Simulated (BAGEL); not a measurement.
**C2H7NSi (SMILES NC1C[SiH2]1) at HF/def2-SVP (density fitting with cc-pvqz-jkfit)**

What is the vertical ionisation energy of C2H7NSi at HF/def2-SVP (density fitting with cc-pvqz-jkfit)? 

The results are computed with BAGEL 1.2.2.

2 further runs of the same task are left out: 1 that didn't finish, 1 set aside as unsound or not needed.

### Step 1. The molecule

C2H7NSi: 11 atoms, total charge 0, spin state singlet. As SMILES, `NC1C[SiH2]1`. The coordinates come from a PBE0-D4/def2-TZVP relaxation. This is one conformer, not always the lowest.

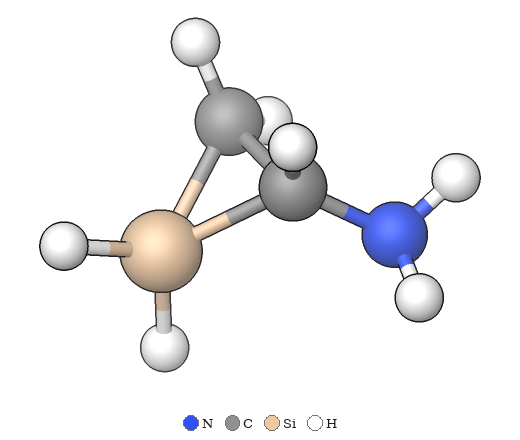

Viewed from a chosen angle; nitrogen blue, carbon grey, silicon light orange, hydrogen white.

### Step 2. The energy at HF/def2-SVP (density fitting with cc-pvqz-jkfit)

job.json reads:

```json
{ "bagel": [

{
  "title": "molecule",
  "basis": "svp",
  "df_basis": "cc-pvqz-jkfit",
  "angstrom": "true",
  "geometry": [
    { "atom": "N", "xyz": [   -1.337200,    0.826100,   -0.314200 ] },
    { "atom": "C", "xyz": [    0.048100,    0.587400,   -0.015100 ] },
    { "atom": "C", "xyz": [    0.296100,   -0.519700,    1.025200 ] },
    { "atom": "Si", "xyz": [    0.845000,   -0.955900,   -0.685100 ] },
    { "atom": "H", "xyz": [   -1.450400,    1.288300,   -1.206000 ] },
    { "atom": "H", "xyz": [   -1.774000,    1.401500,    0.397500 ] },
    { "atom": "H", "xyz": [    0.701400,    1.454200,    0.118600 ] },
    { "atom": "H", "xyz": [    1.025100,   -0.311700,    1.801300 ] },
    { "atom": "H", "xyz": [   -0.607900,   -0.997000,    1.390600 ] },
    { "atom": "H", "xyz": [    2.288700,   -0.939900,   -1.005500 ] },
    { "atom": "H", "xyz": [    0.030300,   -1.890100,   -1.486800 ] }
  ]
},
{
  "title": "hf"
},
{
  "title": "print",
  "file": "orbitals.molden",
  "orbitals": "true"
}

]}
```

Run with:

```
BAGEL_NUM_THREADS=1 BAGEL job.json > job.out
```

What it wrote:

```text
* using 1 threads per process

  ===============================================================
  ===============================================================

  *** Geometry ***

  { "atom" : "N", "xyz" : [     -2.526942,      1.561103,     -0.593752 ] },
  { "atom" : "C", "xyz" : [      0.090896,      1.110025,     -0.028535 ] },
  { "atom" : "C", "xyz" : [      0.559548,     -0.982091,      1.937347 ] },
  { "atom" : "Si", "xyz" : [      1.596819,     -1.806389,     -1.294651 ] },
  { "atom" : "H", "xyz" : [     -2.740859,      2.434534,     -2.279010 ] },
  { "atom" : "H", "xyz" : [     -3.352374,      2.648451,      0.751166 ] },
  { "atom" : "H", "xyz" : [      1.325454,      2.748040,      0.224122 ] },
  { "atom" : "H", "xyz" : [      1.937158,     -0.589028,      3.403964 ] },
  { "atom" : "H", "xyz" : [     -1.148765,     -1.884057,      2.627853 ] },
  { "atom" : "H", "xyz" : [      4.325016,     -1.776154,     -1.900120 ] },
  { "atom" : "H", "xyz" : [      0.057259,     -3.571771,     -2.809645 ] },

  Number of auxiliary basis functions:      823

  Since a DF basis is specified, we compute 2- and 3-index integrals:
    o Being stored without compression. Storage requirement is 0.059 GB

  Number of basis functions:       95
  Number of electrons      :       40

    * METHOD: MOLECULE                             0.99

  *** RHF ***

  === Nuclear Repulsion ===
   165.7879334065

      * DIIS with orbital gradients will be used.

  === RHF iteration (svp) ===
      0       -422.74541593          0.01648770           0.17
      1       -422.89049493          0.00953439           0.17
      2       -422.93824194          0.00145416           0.17
      3       -422.94006295          0.00028829           0.20
      4       -422.94011844          0.00008277           0.18
      5       -422.94012461          0.00001940           0.17
      6       -422.94012521          0.00000628           0.18
      7       -422.94012527          0.00000224           0.16
      8       -422.94012528          0.00000078           0.16
      9       -422.94012528          0.00000024           0.16
     10       -422.94012528          0.00000009           0.18
     11       -422.94012528          0.00000003           0.18
     12       -422.94012528          0.00000001           0.21
     13       -422.94012528          0.00000000           0.18
    * SCF iteration converged.

    * Permanent dipole moment:
           (   -0.138967,    -0.434718,     0.070654) a.u.

    * METHOD: HF                                   2.87

    * METHOD: PRINT                                0.05

  ===============================================================
```

Run time: 4.5 s. Hardware: 1 thread of AMD EPYC 7R43 (Zen 3), shared host; peak memory 0.19 GiB.

### Step 3. The doublet cation

Changes to job.json since step 2:

```diff
@@ -6,3 +6,3 @@
   "df_basis": "cc-pvqz-jkfit",
-  "angstrom": "true",
+  "angstrom": true,
   "geometry": [
@@ -22,3 +22,5 @@
 {
-  "title": "hf"
+  "title": "uhf",
+  "charge": 1,
+  "nopen": 1
 },
@@ -27,3 +29,3 @@
   "file": "orbitals.molden",
-  "orbitals": "true"
+  "orbitals": true
 }
```

Run with:

```
BAGEL_NUM_THREADS=1 BAGEL job.json > job.out
```

What it wrote:

```text
* using 1 threads per process

  ===============================================================
  ===============================================================

  *** Geometry ***

  { "atom" : "N", "xyz" : [     -2.526942,      1.561103,     -0.593752 ] },
  { "atom" : "C", "xyz" : [      0.090896,      1.110025,     -0.028535 ] },
  { "atom" : "C", "xyz" : [      0.559548,     -0.982091,      1.937347 ] },
  { "atom" : "Si", "xyz" : [      1.596819,     -1.806389,     -1.294651 ] },
  { "atom" : "H", "xyz" : [     -2.740859,      2.434534,     -2.279010 ] },
  { "atom" : "H", "xyz" : [     -3.352374,      2.648451,      0.751166 ] },
  { "atom" : "H", "xyz" : [      1.325454,      2.748040,      0.224122 ] },
  { "atom" : "H", "xyz" : [      1.937158,     -0.589028,      3.403964 ] },
  { "atom" : "H", "xyz" : [     -1.148765,     -1.884057,      2.627853 ] },
  { "atom" : "H", "xyz" : [      4.325016,     -1.776154,     -1.900120 ] },
  { "atom" : "H", "xyz" : [      0.057259,     -3.571771,     -2.809645 ] },

  Number of auxiliary basis functions:      823

  Since a DF basis is specified, we compute 2- and 3-index integrals:
    o Being stored without compression. Storage requirement is 0.059 GB

  Number of basis functions:       95
  Number of electrons      :       40

    * METHOD: MOLECULE                             1.13

  *** Open-shell HF ***

  === Nuclear Repulsion ===
   165.7879334065

      * DIIS with orbital gradients will be used.

  === UHF iteration (svp) ===
      0       -422.49276864          0.02696631           0.36
      1       -422.61928823          0.01377519           0.39
      2       -422.63971288          0.00749003           0.36
      3       -422.64745123          0.00098625           0.38
      4       -422.64785116          0.00043253           0.39
      5       -422.64793385          0.00019711           0.40
      6       -422.64800749          0.00012741           0.39
      7       -422.64804596          0.00008393           0.45
      8       -422.64806850          0.00005431           0.40
      9       -422.64808350          0.00003497           0.39
     10       -422.64808837          0.00002120           0.37
     11       -422.64808963          0.00001735           0.39
     12       -422.64809061          0.00001401           0.37
     13       -422.64809106          0.00001125           0.36
     14       -422.64809163          0.00000859           0.42
     15       -422.64809199          0.00000464           0.38
     16       -422.64809212          0.00000258           0.37
     17       -422.64809215          0.00000134           0.36
     18       -422.64809215          0.00000095           0.40
     19       -422.64809216          0.00000048           0.35
     20       -422.64809216          0.00000035           0.37
     21       -422.64809216          0.00000031           0.36
     22       -422.64809216          0.00000024           0.36
     23       -422.64809216          0.00000022           0.36
     24       -422.64809216          0.00000016           0.38
     25       -422.64809216          0.00000009           0.39
     26       -422.64809216          0.00000004           0.37
     27       -422.64809216          0.00000002           0.36
     28       -422.64809216          0.00000001           0.37
    * SCF iteration converged.

    * S^2 (UHF) is 0.7603

    * Permanent dipole moment:
           (   -0.480631,    -0.329959,     0.051475) a.u.

    * METHOD: UHF                                 11.45

    * METHOD: PRINT                                0.05

  ===============================================================
```

It took 14 s on 1 thread of AMD EPYC 7R43 (Zen 3), shared host; peak memory 0.19 GiB.

### Step 4. Results

At HF/def2-SVP (density fitting with cc-pvqz-jkfit):

| quantity | value |
| --- | --- |
| singlet C2H7NSi: total energy | -422.94013 Eh |
| singlet C2H7NSi: dipole moment | 1.17 D |
| singlet C2H7NSi: HOMO energy | -9.04 eV |
| singlet C2H7NSi: LUMO energy | 4.10 eV |
| singlet C2H7NSi: HOMO–LUMO gap | 13.14 eV |
| doublet cation: total energy | -422.64809 Eh |
| doublet cation: ⟨S²⟩ | 0.760 |
| vertical ionisation energy (to the doublet cation) | 7.947 eV |

**Reading.** Removing an electron at fixed nuclei costs 7.95 eV (183 kcal/mol). The negative HOMO energy of the first species, 9.04 eV, lies 1.09 eV above that difference.
